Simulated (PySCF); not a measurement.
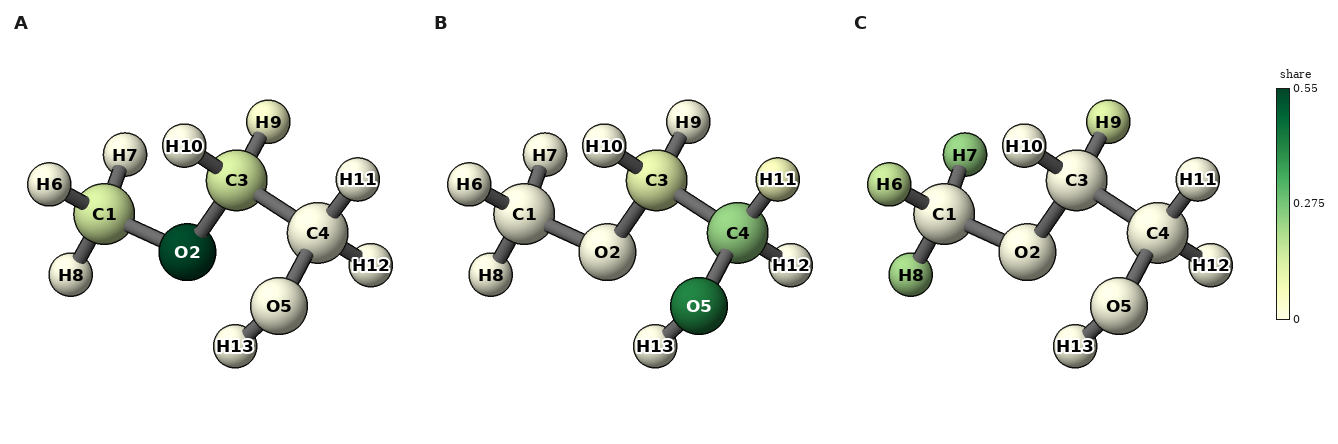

Each panel colours the atoms by their Löwdin share in one orbital (up to four of the largest shares; other atoms are shown as zero). Computed geometry: PBE0-D3(BJ)/def2-TZVP optimisation. No frequency run is at hand to confirm it as a minimum. Computed with ωB97X-D/aug-cc-pVTZ (PySCF 2.14.0).

> The panels show the HOMO−2, HOMO, LUMO, in some order. Which is which?

A: HOMO, −9.70 eV; O2 0.53, C3 0.14, C1 0.14, H9 0.04
B: HOMO−2, −11.34 eV; O5 0.41, C4 0.24, C3 0.11, H11 0.07
C: LUMO, 0.83 eV; H7 0.23, H8 0.21, H6 0.16, H9 0.13

The TDDFT wB97X-D/aug-cc-pVTZ run behind this (13 atoms in its input) needed 6.3 min (wall time) on 2 threads of AMD EPYC, with a peak memory of 2.6 GiB. The host was shared with other jobs, which can slow a run.
